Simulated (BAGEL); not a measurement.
**singlet C2HN, step by step**

Aim: a single-point energy (HF/def2-SVP), then a single-point energy (CASSCF(2,2)/def2-SVP) of singlet C2HN. 

Program for the calculation: BAGEL 1.2.2.

3 further runs of the same task are left out: 3 set aside as unsound or not needed.

## 1. Starting point

C2HN: 4 atoms, total charge 0, spin state singlet. SMILES of the parent species: `[CH]C#N`. Geometry: relaxed at GFN2-xTB. That shape belongs to the parent species and isn't relaxed for this state.

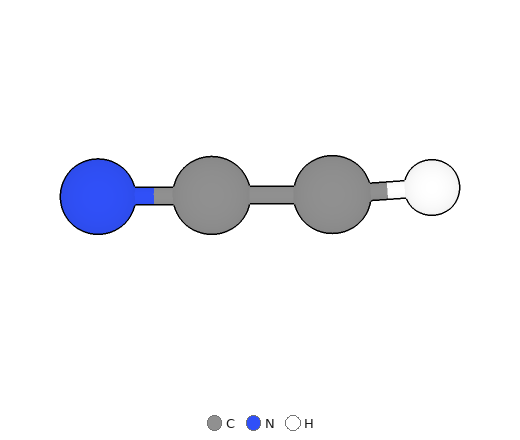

The structure, seen from a chosen angle (carbon grey, nitrogen blue, hydrogen white).

## 2. The energy at HF/def2-SVP (density fitting with svp-jkfit) (run 1)

The input, input.json:

```json
{ "bagel": [

{
  "title": "molecule",
  "basis": "svp",
  "df_basis": "svp-jkfit",
  "angstrom": true,
  "geometry": [
    { "atom": "C", "xyz": [       0.557530,      -0.360710,       0.113220 ] },
    { "atom": "C", "xyz": [      -0.512560,       0.297740,      -0.082980 ] },
    { "atom": "N", "xyz": [      -1.523420,       0.914290,      -0.264090 ] },
    { "atom": "H", "xyz": [       1.478450,      -0.851310,       0.233850 ] }
  ]
},

{ "title": "hf" },

{ "title": "print", "file": "orbitals.molden", "orbitals": true }

]}
```

The run is started by

```
BAGEL_NUM_THREADS=1 BAGEL input.json > input.out
```

Output:

```text
* using 1 threads per process

  ===============================================================
  ===============================================================

  *** Geometry ***

  { "atom" : "C", "xyz" : [      1.053579,     -0.681643,      0.213955 ] },
  { "atom" : "C", "xyz" : [     -0.968598,      0.562647,     -0.156809 ] },
  { "atom" : "N", "xyz" : [     -2.878847,      1.727758,     -0.499058 ] },
  { "atom" : "H", "xyz" : [      2.793866,     -1.608743,      0.441912 ] },

  Number of auxiliary basis functions:      245

  Since a DF basis is specified, we compute 2- and 3-index integrals:
    o Being stored without compression. Storage requirement is 0.004 GB

  Number of basis functions:       47
  Number of electrons      :       20

    * METHOD: MOLECULE                             0.12

  *** RHF ***

  === Nuclear Repulsion ===
    47.9794721744

      * DIIS with orbital gradients will be used.

  === RHF iteration (svp) ===
      0       -130.37747284          0.02233677           0.01
      1       -130.42488283          0.01997219           0.01
      2       -130.47984768          0.00352870           0.01
      3       -130.48356212          0.00102010           0.01
      4       -130.48394394          0.00046212           0.01
      5       -130.48406730          0.00019353           0.01
      6       -130.48408698          0.00010437           0.01
      7       -130.48409353          0.00005557           0.01
      8       -130.48409575          0.00003355           0.01
      9       -130.48409623          0.00000665           0.01
     10       -130.48409626          0.00000209           0.01
     11       -130.48409626          0.00000067           0.01
     12       -130.48409626          0.00000030           0.01
     13       -130.48409626          0.00000015           0.01
     14       -130.48409626          0.00000009           0.01
     15       -130.48409626          0.00000006           0.01
     16       -130.48409626          0.00000006           0.01
     17       -130.48409626          0.00000006           0.01
     18       -130.48409626          0.00000006           0.01
     19       -130.48409626          0.00000006           0.01
     20       -130.48409626          0.00000006           0.01
     21       -130.48409626          0.00000006           0.01
     22       -130.48409626          0.00000006           0.01
     23       -130.48409626          0.00000005           0.01
     24       -130.48409626          0.00000003           0.01
     25       -130.48409626          0.00000003           0.01
     26       -130.48409626          0.00000001           0.01
     27       -130.48409626          0.00000001           0.01
     28       -130.48409626          0.00000001           0.01
    * SCF iteration converged.

    * Permanent dipole moment:
           (   -1.176712,     0.652454,    -0.169860) a.u.

    * METHOD: HF                                   0.43

    * METHOD: PRINT                                0.02

  ===============================================================
```

Wall time 1.3 s (1 thread of AMD EPYC 7R43 (Zen 3), shared host); peak memory 0.14 GiB.

## 3. The energy at CASSCF(2,2)/def2-SVP (density fitting with svp-jkfit, 4 states averaged) (run 2)

The input, casscf.json:

```json
{ "bagel" : [

{
  "title" : "molecule",
  "basis" : "svp",
  "df_basis" : "svp-jkfit",
  "angstrom" : true,
  "geometry" : [
    { "atom" : "C", "xyz" : [    0.557530,   -0.360710,    0.113220 ] },
    { "atom" : "C", "xyz" : [   -0.512560,    0.297740,   -0.082980 ] },
    { "atom" : "N", "xyz" : [   -1.523420,    0.914290,   -0.264090 ] },
    { "atom" : "H", "xyz" : [    1.478450,   -0.851310,    0.233850 ] }
  ]
},
{
  "title" : "hf"
},
{
  "title" : "casscf",
  "nstate" : 4,
  "nact" : 2,
  "nclosed" : 9,
  "active" : [6, 12],
  "maxiter" : 200,
  "natocc" : true
},
{
  "title" : "print",
  "file" : "orbitals.molden",
  "orbitals" : true
}

]}
```

The run is started by

```
BAGEL_NUM_THREADS=1 BAGEL casscf.json > casscf.out
```

Output:

```text
* using 1 threads per process

  ===============================================================
  ===============================================================

  *** Geometry ***

  { "atom" : "C", "xyz" : [      1.053579,     -0.681643,      0.213955 ] },
  { "atom" : "C", "xyz" : [     -0.968598,      0.562647,     -0.156809 ] },
  { "atom" : "N", "xyz" : [     -2.878847,      1.727758,     -0.499058 ] },
  { "atom" : "H", "xyz" : [      2.793866,     -1.608743,      0.441912 ] },

  Number of auxiliary basis functions:      245

  Since a DF basis is specified, we compute 2- and 3-index integrals:
    o Being stored without compression. Storage requirement is 0.004 GB

  Number of basis functions:       47
  Number of electrons      :       20

    * METHOD: MOLECULE                             0.10

  *** RHF ***

  === Nuclear Repulsion ===
    47.9794721744

      * DIIS with orbital gradients will be used.

  === RHF iteration (svp) ===
      0       -130.37747284          0.02233677           0.01
      1       -130.42488283          0.01997219           0.01
      2       -130.47984768          0.00352870           0.01
      3       -130.48356212          0.00102010           0.01
      4       -130.48394394          0.00046212           0.01
      5       -130.48406730          0.00019353           0.01
      6       -130.48408698          0.00010437           0.01
      7       -130.48409353          0.00005557           0.01
      8       -130.48409575          0.00003355           0.01
      9       -130.48409623          0.00000665           0.01
     10       -130.48409626          0.00000209           0.01
     11       -130.48409626          0.00000067           0.01
     12       -130.48409626          0.00000030           0.01
     13       -130.48409626          0.00000015           0.01
     14       -130.48409626          0.00000009           0.01
     15       -130.48409626          0.00000006           0.01
     16       -130.48409626          0.00000006           0.01
     17       -130.48409626          0.00000006           0.01
     18       -130.48409626          0.00000006           0.01
     19       -130.48409626          0.00000006           0.01
     20       -130.48409626          0.00000006           0.01
     21       -130.48409626          0.00000006           0.01
     22       -130.48409626          0.00000006           0.01
     23       -130.48409626          0.00000005           0.01
     24       -130.48409626          0.00000003           0.01
     25       -130.48409626          0.00000003           0.01
     26       -130.48409626          0.00000001           0.01
     27       -130.48409626          0.00000001           0.01
     28       -130.48409626          0.00000001           0.01
    * SCF iteration converged.

    * Permanent dipole moment:
           (   -1.176712,     0.652454,    -0.169860) a.u.

    * METHOD: HF                                   0.41

  ---------------------------
      CASSCF calculation
  ---------------------------

    ==== Active orbitals : =====
         Orbital 6
         Orbital 12
    ============================

    * nstate   :      4
    * nclosed  :      9
    * nact     :      2
    * nvirt    :     36
  === CASSCF iteration (svp) ===

    * Using the second-order algorithm

  ERROR: EXCEPTION RAISED:  FCI::generate_guess produced an invalid determinant.  Check the number of states being requested.
```

Wall time 1.2 s (1 thread of AMD EPYC 7R43 (Zen 3), shared host); peak memory 0.14 GiB.

The job stopped with an error part of the way.

## 4. Summary of results

```
                         quantity                value
 run 1, HF/def2-SVP: total energy        -130.48410 Eh
run 1, HF/def2-SVP: dipole moment               3.45 D
  run 1, HF/def2-SVP: HOMO energy             -9.87 eV
  run 1, HF/def2-SVP: LUMO energy             -0.34 eV
run 1, HF/def2-SVP: HOMO–LUMO gap              9.53 eV
      run 2, CASSCF(2,2)/def2-SVP  no result (refused)
```

1 of the 2 runs did not end normally.
